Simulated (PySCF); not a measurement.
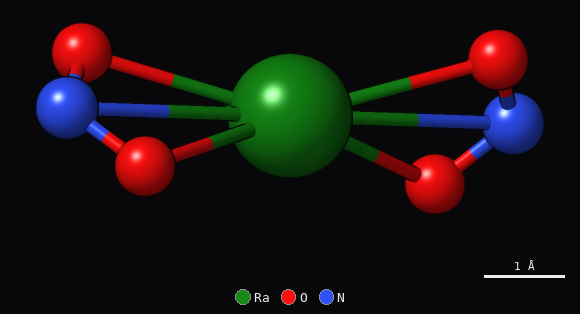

Starting structure of RaN2O4. Style: ball-and-stick. Shown at a tilt.

The calculation used RKS B3LYP, Ra CRENBL with ECP78, O def2-SVP, N def2-SVP; non-relativistic Hamiltonian with scalar-relativistic core potentials; density fitting (PySCF).

The input:
```
mol = gto.M(atom='''
Ra    -0.00000     0.00000    -0.00000
O      0.74950     0.74950     2.62400
O     -0.74950    -0.74950     2.62400
N     -0.00000     0.00000     3.31400
O      0.74950    -0.74950    -2.62400
O     -0.74950     0.74950    -2.62400
N      0.00000    -0.00000    -3.31400''',
    basis={'Ra': 'CRENBL', 'O': 'def2-SVP', 'N': 'def2-SVP'},
    ecp={'Ra': 'CRENBL'},
    charge=0, spin=0)
mf = dft.RKS(mol, xc='B3LYP')
mf.grids.atom_grid = (50, 194)  # f atoms: at least (60, 302), unpruned
mf = mf.density_fit()  # Ra AutoAux, O def2-universal-JKFIT, N def2-universal-JKFIT
mf.conv_tol = 1e-08; mf.max_cycle = 55
mf.kernel(dm0)
# quasi-Newton relaxation in Cartesian coordinates to a largest gradient under 0.00045 Eh/bohr, steps kept in the point group
```

Run as
```bash
OMP_NUM_THREADS=2 python run.py
```

> Predict the outcome.

Over 5 geometry steps the energy falls by 7.30 kJ/mol. The largest force component goes from 0.79 to 0.0021 eV/Å. The largest moves after the best rigid fit, 0.10 Å, are those of N4 and N7. By element the largest moves are N 0.10 Å, O 0.09 Å. Ra stays in place. Some distances before and after: Ra1–N4 3.314 → 3.210 Å, Ra1–O2 2.830 → 2.745 Å. The run took 41 s on 2 threads of Arm Neoverse N1, with other jobs on the host, peak memory 0.81 GiB.

Step by step:

| step | E − E(0), kJ/mol | largest force component, eV/Å |
| --- | --- | --- |
| 0 | 0.00 | 0.7852 |
| 1 | -3.02 | 0.2855 |
| 2 | -5.95 | 0.2965 |
| 3 | -7.27 | 0.1345 |
| 4 | -7.30 | 0.0156 |
| 5 | -7.30 | 0.0021 |

Final geometry:

```xyz
7

Ra    0.0000    0.0000    0.0000
O     0.7515    0.7515    2.5306
O    -0.7515   -0.7515    2.5306
N     0.0000    0.0000    3.2096
O     0.7515   -0.7515   -2.5306
O    -0.7515    0.7515   -2.5306
N     0.0000    0.0000   -3.2096
```

After the run, drawn alike:

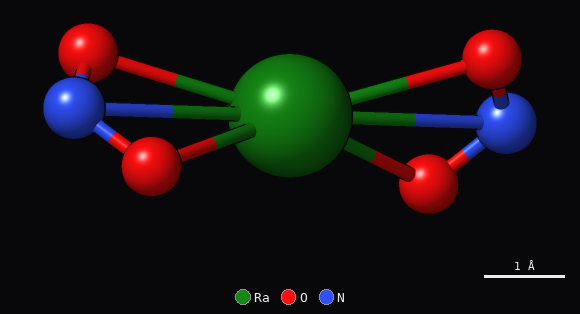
